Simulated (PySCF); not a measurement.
**One shape, several levels: ZrHSCl3 (SMILES [SH][Zr]([Cl])([Cl])[Cl])**

Wanted: a comparison of 6 runs (HF/STO-3G, HF/def2-SVP, BP86/STO-3G, B3LYP/def2-SVP, PBE0/def2-SVP, BP86/def2-SVPD) of ZrHSCl3. Input form: a Python script.

The calculation is run with PySCF 2.14.0.

3 further runs of the same task are left out: 3 set aside as unsound or not needed.

## Step 1: The system as given

ZrHSCl3: 6 atoms, total charge 0, spin state singlet. As SMILES, `[SH][Zr]([Cl])([Cl])[Cl]`. The coordinates come from a PBE0-D4/def2-TZVP relaxation.

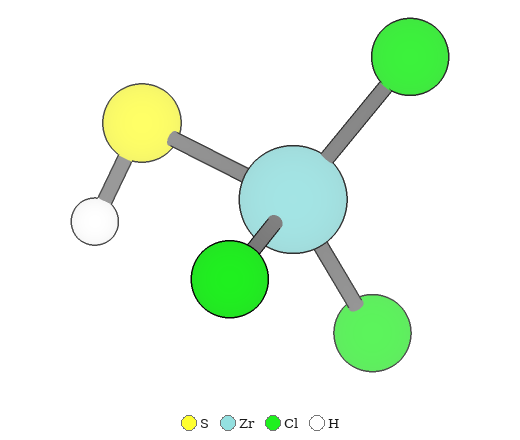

Viewed from a chosen angle; sulfur yellow, zirconium light teal, chlorine green, hydrogen white.

## Step 2: Energy and gradient at HF/STO-3G (run 1)

Input file input.py:

```python
# [SH][Zr]([Cl])([Cl])[Cl]
from pyscf import gto, scf

mol = gto.Mole()
mol.atom = [
    ('S', (-1.764400, 0.868400, -0.029200)),
    ('Zr', (0.503300, 0.052400, 0.049100)),
    ('Cl', (1.829800, 1.899000, 0.490400)),
    ('Cl', (0.662300, -1.565900, 1.709100)),
    ('Cl', (1.018400, -0.934900, -1.990300)),
    ('H', (-2.207300, -0.382900, -0.275200)),
]
mol.max_memory = 1860
mol.charge = 0
mol.spin = 0
mol.verbose = 3
mol.basis = 'sto-3g'
mol.build()

mf = scf.RHF(mol)
mf.conv_tol = 1e-10
mf.kernel()
if not mf.converged:
    mf = mf.newton().run(mf.mo_coeff, mf.mo_occ)

etot = mf.e_tot
print(f'total energy: {etot:.8f} hartree')
grad = mf.nuc_grad_method().kernel()
mf.analyze()
```

Command:

```
$ OMP_NUM_THREADS=1 python input.py
```

The log of the run:

```text
converged SCF energy = -5261.02443292742
total energy: -5261.02443293 hartree
--------------- RHF gradients ---------------
         x                y                z
0 S    -0.0235391247     0.0174173411     0.0006333771
1 Zr     0.0306424020    -0.0119219243     0.0008469964
2 Cl    -0.0051337849    -0.0079111001    -0.0018334440
3 Cl     0.0000045605     0.0060565506    -0.0061360915
4 Cl    -0.0013435329     0.0037403015     0.0077388370
5 H    -0.0006305201    -0.0073811688    -0.0012496750
----------------------------------------------
**** MO energy ****
MO #1   energy= -643.680951166866  occ= 2
MO #2   energy= -103.69145108451   occ= 2
MO #3   energy= -103.682321102668  occ= 2
MO #4   energy= -103.682234500008  occ= 2
MO #5   energy= -90.7637318466057  occ= 2
MO #6   energy= -89.268419720877   occ= 2
MO #7   energy= -82.8959117502797  occ= 2
MO #8   energy= -82.895850792399   occ= 2
MO #9   energy= -82.8957713678528  occ= 2
MO #10  energy= -15.5067080303313  occ= 2
MO #11  energy= -12.8884514897826  occ= 2
MO #12  energy= -12.8877285698175  occ= 2
MO #13  energy= -12.8873599343107  occ= 2
MO #14  energy= -10.3766628457673  occ= 2
MO #15  energy= -10.3683571381074  occ= 2
MO #16  energy= -10.3682406127021  occ= 2
MO #17  energy= -8.66649384673502  occ= 2
MO #18  energy= -7.81883061481735  occ= 2
MO #19  energy= -7.81624933909437  occ= 2
MO #20  energy= -7.8161918954448   occ= 2
MO #21  energy= -7.81053869149126  occ= 2
MO #22  energy= -7.81040562055849  occ= 2
MO #23  energy= -7.80798839497521  occ= 2
MO #24  energy= -7.80790625671597  occ= 2
MO #25  energy= -7.80782639390356  occ= 2
MO #26  energy= -7.80772950766757  occ= 2
MO #27  energy= -6.9544611226843   occ= 2
MO #28  energy= -6.954128969399    occ= 2
MO #29  energy= -6.95392508358065  occ= 2
MO #30  energy= -6.95319469665021  occ= 2
MO #31  energy= -6.95317942817776  occ= 2
MO #32  energy= -6.29863109795866  occ= 2
MO #33  energy= -6.2961504587098   occ= 2
MO #34  energy= -6.29486282766648  occ= 2
MO #35  energy= -2.48525776167815  occ= 2
MO #36  energy= -1.6347682227958   occ= 2
MO #37  energy= -1.63191423772909  occ= 2
MO #38  energy= -1.62561062427104  occ= 2
MO #39  energy= -1.01087979795762  occ= 2
MO #40  energy= -0.998348365229645 occ= 2
MO #41  energy= -0.995922000581427 occ= 2
MO #42  energy= -0.895417213637133 occ= 2
MO #43  energy= -0.490537820295239 occ= 2
MO #44  energy= -0.4728478978363   occ= 2
MO #45  energy= -0.460298520500236 occ= 2
MO #46  energy= -0.459366055821583 occ= 2
MO #47  energy= -0.446860690451763 occ= 2
MO #48  energy= -0.444581422446086 occ= 2
MO #49  energy= -0.432589782989449 occ= 2
MO #50  energy= -0.418727000331207 occ= 2
MO #51  energy= -0.414655116003728 occ= 2
MO #52  energy= -0.401717288063334 occ= 2
MO #53  energy= -0.356658370028142 occ= 2
MO #54  energy= -0.307939244394523 occ= 2
MO #55  energy= 0.1653573398498    occ= 0
MO #56  energy= 0.179312859806646  occ= 0
MO #57  energy= 0.206469188647365  occ= 0
MO #58  energy= 0.220158903304514  occ= 0
MO #59  energy= 0.221030936102481  occ= 0
MO #60  energy= 0.410402828219333  occ= 0
MO #61  energy= 0.462910022619322  occ= 0
MO #62  energy= 0.735630521544243  occ= 0
MO #63  energy= 0.740433129220779  occ= 0
MO #64  energy= 0.758667151376434  occ= 0
 ** Mulliken atomic charges  **
charge of    0S =     -0.06347
charge of    1Zr =      1.03704
charge of    2Cl =     -0.30414
charge of    3Cl =     -0.32208
charge of    4Cl =     -0.32211
charge of    5H =     -0.02524
Dipole moment(X, Y, Z, Debye): -1.70417,  0.08567, -0.14218
```

Wall time 14 s (1 thread of Intel Xeon at 2.70GHz, shared host); peak memory 0.14 GiB.

## Step 3: Energy and gradient at HF/def2-SVP (core potential) (run 2)

Input file calc.py:

```python
from pyscf import gto

molecule = gto.M(
    atom='''
S     -3.334233     1.641038    -0.055180
Zr     0.951099     0.099022     0.092786
Cl     3.457821     3.588590     0.926722
Cl     1.251566    -2.959122     3.229731
Cl     1.924497    -1.766705    -3.761122
H     -4.171192    -0.723576    -0.520053
''',
    ecp={'Zr': 'def2-svp'},
    unit='bohr',
    verbose=3,
    max_memory=1860,
    basis='def2-svp',
)

calc0 = molecule.RHF()
calc0.conv_tol = 1e-10
calc0.kernel()
if not calc0.converged:
    calc0 = calc0.newton().run(calc0.mo_coeff, calc0.mo_occ)

e_tot = calc0.e_tot
print('E = %.10f Eh' % e_tot)
grad = calc0.nuc_grad_method().kernel()
calc0.analyze()
```

Command:

```
$ OMP_NUM_THREADS=1 python calc.py
```

The log of the run:

```text
converged SCF energy = -1822.88319611534
[... 19 lines left out ...]
MO #9   energy= -8.05091957737425  occ= 2
[... 8 lines left out ...]
MO #18  energy= -6.66175941188871  occ= 2
[... 8 lines left out ...]
MO #27  energy= -1.08485210621248  occ= 2
[... 8 lines left out ...]
MO #36  energy= -0.489613241600218 occ= 2
[... 8 lines left out ...]
MO #45  energy= 0.0619953952975584 occ= 0
[... 8 lines left out ...]
MO #54  energy= 0.322048752167346  occ= 0
[... 8 lines left out ...]
MO #63  energy= 0.75941512925647   occ= 0
[... 8 lines left out ...]
MO #72  energy= 0.880936881930485  occ= 0
[... 8 lines left out ...]
MO #81  energy= 1.04704420953414   occ= 0
[... 8 lines left out ...]
MO #90  energy= 1.25635800389365   occ= 0
[... 8 lines left out ...]
MO #99  energy= 1.37887027639428   occ= 0
[... 8 lines left out ...]
MO #108 energy= 33.3953435559547   occ= 0
[... 7 lines left out ...]
Dipole moment(X, Y, Z, Debye): -0.52745, -0.55628, -0.13785
```

It took 18 s on 1 thread of Intel Xeon at 2.70GHz, shared host; peak memory 0.25 GiB.

Runs 3 to 5 aren't shown in full; the table further down has their settings and results.

## Step 4: Energy and forces at BP86/def2-SVPD (core potential) (run 6)

Input file job.py:

```python
from pyscf import gto, dft

molecule = gto.M(
    atom=[
    ('S', (-1.764400, 0.868400, -0.029200)),
    ('Zr', (0.503300, 0.052400, 0.049100)),
    ('Cl', (1.829800, 1.899000, 0.490400)),
    ('Cl', (0.662300, -1.565900, 1.709100)),
    ('Cl', (1.018400, -0.934900, -1.990300)),
    ('H', (-2.207300, -0.382900, -0.275200)),
],
    verbose=4,
    ecp={'Zr': 'def2-svp'},
    basis='def2-svpd',
    charge=0,
    max_memory=1860,
)

ks = dft.RKS(molecule, xc='bp86')
ks.grids.level = 5
ks.conv_tol = 1e-10
ks.kernel()
if not ks.converged:
    ks = ks.newton().run(ks.mo_coeff, ks.mo_occ)

energy = ks.e_tot
print('E(%s) = %.9f' % ('BP86', energy))
grad = ks.nuc_grad_method().kernel()
dip = ks.dip_moment()
pop, q = ks.mulliken_pop()
```

Command:

```
$ OMP_NUM_THREADS=1 python job.py
```

The log of the run:

```text
PySCF version 2.14.0

[... 83 lines left out ...]
converged SCF energy = -1826.44488338719
[... 14 lines left out ...]
Dipole moment(X, Y, Z, Debye): -0.58860, -0.27004, -0.09587
[... 118 lines left out ...]
pop of  4 Cl 3s           1.29773
pop of  4 Cl 4s           0.66401
pop of  4 Cl 5s           0.04187
pop of  4 Cl 2px          1.97564
pop of  4 Cl 2py          1.97550
pop of  4 Cl 2pz          1.97485
pop of  4 Cl 3px          0.72525
pop of  4 Cl 3py          0.72205
pop of  4 Cl 3pz          0.70983
pop of  4 Cl 4px          1.06760
pop of  4 Cl 4py          1.05835
pop of  4 Cl 4pz          1.00409
pop of  4 Cl 5px          0.09144
pop of  4 Cl 5py          0.09363
pop of  4 Cl 5pz          0.07474
pop of  4 Cl 3dxy         0.00082
pop of  4 Cl 3dyz         0.00359
pop of  4 Cl 3dz^2        0.00408
pop of  4 Cl 3dxz         0.00265
pop of  4 Cl 3dx2-y2      0.00078
pop of  4 Cl 4dxy         0.00350
pop of  4 Cl 4dyz         0.00660
pop of  4 Cl 4dz^2        0.00780
pop of  4 Cl 4dxz         0.00596
pop of  4 Cl 4dx2-y2      0.00261
pop of  5 H 1s            0.69892
pop of  5 H 2s           -0.02534
pop of  5 H 2px           0.00845
pop of  5 H 2py           0.01434
pop of  5 H 2pz           0.00799
pop of  5 H 3px          -0.00279
pop of  5 H 3py           0.01411
pop of  5 H 3pz           0.01643
 ** Mulliken atomic charges  **
charge of    0S =     -0.60590
charge of    1Zr =      1.79932
charge of    2Cl =     -0.47000
charge of    3Cl =     -0.49545
charge of    4Cl =     -0.49586
charge of    5H =      0.26789
```

Wall time 1.9 min (1 thread of Intel Xeon at 2.70GHz, shared host); peak memory 1.7 GiB.

## Step 5: All runs side by side

| run | level | core potential | integration grid | energy (Eh) | dipole moment (D) | HOMO energy (eV) | LUMO energy (eV) | wall time |
| --- | --- | --- | --- | --- | --- | --- | --- | --- |
| 1 | HF/STO-3G | – | – | -5261.024433 | 1.71 | -8.38 | 4.50 | 14 s |
| 2 | HF/def2-SVP (core potential) | def2-svp | – | -1822.883196 | 0.78 | -11.06 | 0.88 | 18 s |
| 3 | BP86/STO-3G | – | 5 | -5265.434733 | 2.13 | -4.42 | 0.06 | 35 s |
| 4 | B3LYP/def2-SVP (core potential) | def2-svp | 5 | -1826.255156 | 0.75 | -7.94 | -2.80 | 72 s |
| 5 | PBE0/def2-SVP (core potential) | def2-svp | 5 | -1825.577722 | 0.81 | -8.29 | -2.72 | 54 s |
| 6 | BP86/def2-SVPD (core potential) | def2-svp | 5 | -1826.444883 | 0.65 | -7.25 | -3.76 | 1.9 min |

## Step 6: What came out

| quantity | value |
| --- | --- |
| run 6: total energy | -1826.44488 Eh |
| run 6: dipole moment | 0.65 D |
| run 6: HOMO energy | -7.25 eV |
| run 6: LUMO energy | -3.76 eV |
| run 6: HOMO–LUMO gap | 3.50 eV |
| run 6: largest force on an atom | 0.575 eV/Å |

**Reading.** The dipole moment (its size) runs from 0.65 D (BP86/def2-SVPD) to 2.13 D (BP86/STO-3G). The two ends differ in basis and core potential. The HOMO–LUMO gap runs from 3.50 eV (BP86/def2-SVPD) to 12.88 eV (HF/STO-3G). The two ends differ in method and basis and core potential. Totals of different functionals can't be ranked against each other. Some runs of one species differ in core potentials or relativity; totals across that change don't compare. In runs 1, 3 the basis is minimal, so the values are rough. In runs 1, 3 relativity is left out where basis or elements ask for it. All runs together took 5.2 min, the longest 1.9 min.
